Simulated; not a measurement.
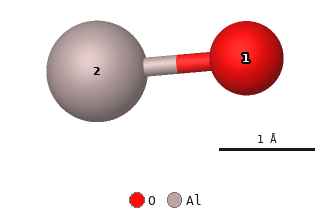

**Figure 1.** The structure as given in the input (ball-and-stick view, seen at a tilt; atoms are numbered from 1 in the order of the input). Sticks mark near contacts.

# Geometry relaxation of AlO

AlO (oxoaluminum), multiplicity 2, SMILES [O]=[Al], computed with wB97X/pcseg-2, UKS.

The geometry comes from this level: PBE0-D4/def2-TZVP. Figures and captions count atoms from 1; the log counts them from 0 in places.

### Input
```yaml
crystal:
  periodic: [false, false, false]
  atoms:
    - {symbol: O, position_ang: [0.000000, -0.000000, -0.024920]}
    - {symbol: Al, position_ang: [-0.000000, 0.000000, 1.594970]}
basis:
  gaussian:
    orbitals: pcseg-2
magnetization:
  spin_polarized: true
  initial_magnetization: 1
hamiltonian:
  xc: {name: wB97X, parameters: {omega: 0.3/bohr}}
relax:
  f_tol: 0.002
```

Run on 1 thread of Arm Neoverse V1, 24 GiB of memory available, shared host.

Run as:
```bash
dft run in.yaml --threads 1 --pin off --max-ram 3480MiB --events-out events.jsonl --progress --plain --runs-dir runs
```

### The program's output
```
The last accepted step is kept in runs//last_step.txt (removed where the run ends without a failure and the disk answers)
Functional definition: wB97X
  name "wB97X"
  parameter omega = 0.3/bohr
  parameter cx = 0.157706
  parameter cx1 = 0.726479
  parameter cx2 = 1.04760
  parameter cx3 = -5.70635
  parameter cx4 = 13.2794
  parameter css1 = -4.33879
  parameter css2 = 18.2308
  parameter css3 = -31.7430
  parameter css4 = 17.2901
  parameter cos1 = 2.37031
  parameter cos2 = -11.3995
  parameter cos3 = 6.58405
  parameter cos4 = -3.78132
  exchange = spin_sum(e_x_unif_sr(omega)*poly(b97_u_x, 1 - cx, cx1, cx2, cx3, cx4)) + cx*exact_x_sr(omega)
      + exact_x_lr(omega)
  correlation = spin_sum(e_c_pw_same_spin*poly(b97_u_same, 1, css1, css2, css3, css4))
      + integral(e_c_pw_opposite_spin*poly(b97_u_opposite, 1, cos1, cos2, cos3, cos4))
417 factors; their error is unknown
83 factors; integrals over basis functions are off by at most 2.7e-5 eV
mean field evaluation 1: about -8632.3419 eV, gradient 5.0e1 eV
mean field evaluation 2: about -8550.0872 eV, gradient 1.3e2 eV
mean field evaluation 4: about -8642.7499 eV, gradient 1.8e0 eV
mean field evaluation 8: about -8642.8101 eV, gradient 1.4e-1 eV
mean field evaluation 16: about -8642.8399 eV, gradient 4.5e-4 eV
mean field evaluation 32: about -8642.8399 eV, gradient 4.1e-5 eV
mean field -8642.83990616 eV, -317.6185082240 hartree, gradient 4.1e-5 eV, S^2 0.763054; 1 other end points of the search recorded, 0 dependent functions left out
the calculation of the forces begins
reference -8642.83987773 eV, -317.6185071792 hartree; 11, 10 occupied and 53, 54 virtual orbitals, 417 factors
relax step   1: F+E_penalty+E_count = -8642.83990616 eV  Δ(F+E_penalty+E_count) = +0.000e0 eV  max|allowed force component| = 1.699e-1 eV/Å  Δτ_max = 0.0000 Å  (66 SCF iters, accepted)
these checks for a lower state are left out or cut short: starts, cluster_reference, orbital_swaps, neighbouring_geometries, increment
417 factors; their error is unknown
83 factors; integrals over basis functions are off by at most 2.7e-5 eV
mean field -8642.84018885 eV, -317.6185186127 hartree, gradient 2.0e-5 eV, S^2 0.762931; 0 other end points of the search recorded, 0 dependent functions left out
the calculation of the forces begins
reference -8642.84016042 eV, -317.6185175678 hartree; 11, 10 occupied and 53, 54 virtual orbitals, 417 factors
relax step   2: F+E_penalty+E_count = -8642.84018885 eV  Δ(F+E_penalty+E_count) = -2.827e-4 eV  max|allowed force component| = 9.877e-2 eV/Å  Δτ_max = 0.0011 Å  (47 SCF iters, accepted)
these checks for a lower state are left out or cut short: starts, cluster_reference, orbital_swaps, neighbouring_geometries, increment
417 factors; their error is unknown
83 factors; integrals over basis functions are off by at most 2.7e-5 eV
mean field -8642.84033106 eV, -317.6185238388 hartree, gradient 8.8e-6 eV, S^2 0.762761; 0 other end points of the search recorded, 0 dependent functions left out
the calculation of the forces begins
reference -8642.84030262 eV, -317.6185227937 hartree; 11, 10 occupied and 53, 54 virtual orbitals, 417 factors
relax step   3: F+E_penalty+E_count = -8642.84033106 eV  Δ(F+E_penalty+E_count) = -1.422e-4 eV  max|allowed force component| = 1.450e-3 eV/Å  Δτ_max = 0.0015 Å  (48 SCF iters, accepted)
417 factors; their error is unknown
83 factors; integrals over basis functions are off by at most 2.7e-5 eV
mean field evaluation 64: about -8642.8403 eV, gradient 1.7e-2 eV
```

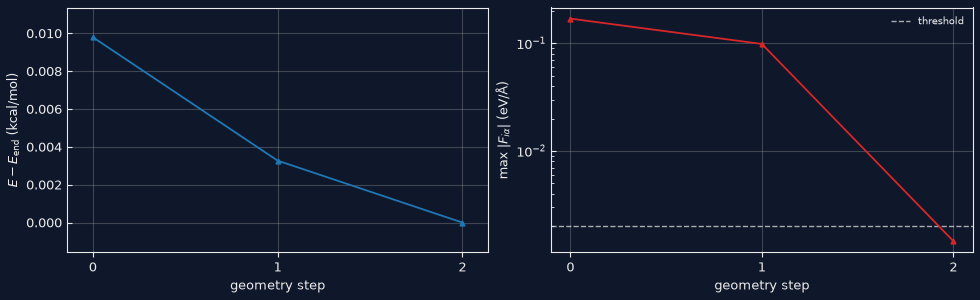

**Figure 2.** Progress of the relaxation, step by step (the first geometry is step 0 here and step 1 in the log). No atom moves by more than 0.005 Å after the best rigid fit. Among the contacts that change: O1–Al2 1.620 → 1.615 Å. The energy falls by 0.01 kcal/mol in 2 geometry steps. Largest force component: 0.17 eV/Å at the start, 0.0014 eV/Å at the end. (Atoms are counted from 1 in the order of the input.)

```
mean field -8642.84033106 eV, -317.6185238388 hartree, gradient 8.8e-6 eV, S^2 0.762761; 2 other end points of the search recorded, 0 dependent functions left out
the calculation of the forces begins
reference -8642.84030262 eV, -317.6185227937 hartree; 11, 10 occupied and 53, 54 virtual orbitals, 417 factors
Total energy: -8642.84030262 eV, -317.6185227937 hartree
Atom 0 at     0.000000     0.000000    -0.022412 Å, force    -0.000000     0.000000    -0.001450 eV/Å
Atom 1 at    -0.000000    -0.000000     1.592462 Å, force     0.000000    -0.000000     0.001450 eV/Å
Dipole moment:     0.000000    -0.000000     0.914147 e Å
```

### Trajectory as extended XYZ (Å, eV, eV/Å), 3 frames, from step=1 to step=3
```
2
Properties=species:S:1:pos:R:3:forces:R:3 step=1 energy=-8642.83991
O     0.0000    0.0000   -0.0249    0.0000   0.0000   0.1699
Al    0.0000    0.0000    1.5950    0.0000   0.0000  -0.1699
2
Properties=species:S:1:pos:R:3:forces:R:3 step=2 energy=-8642.84019
O     0.0000    0.0000   -0.0239    0.0000   0.0000   0.0988
Al    0.0000    0.0000    1.5939    0.0000   0.0000  -0.0988
2
Properties=species:S:1:pos:R:3:forces:R:3 step=3 energy=-8642.84033
O     0.0000    0.0000   -0.0224    0.0000   0.0000  -0.0014
Al    0.0000    0.0000    1.5925    0.0000   0.0000   0.0014
```

### Results in brief

```csv
quantity,value
outcome,converged
total energy,−317.618523 hartree
basis functions,64
largest force,0.001 eV/Å
⟨S²⟩,0.763
SCF solution under orbital rotations,stable
dipole moment,4.39 D
wall time,33 s
peak memory,0.18 GiB
```
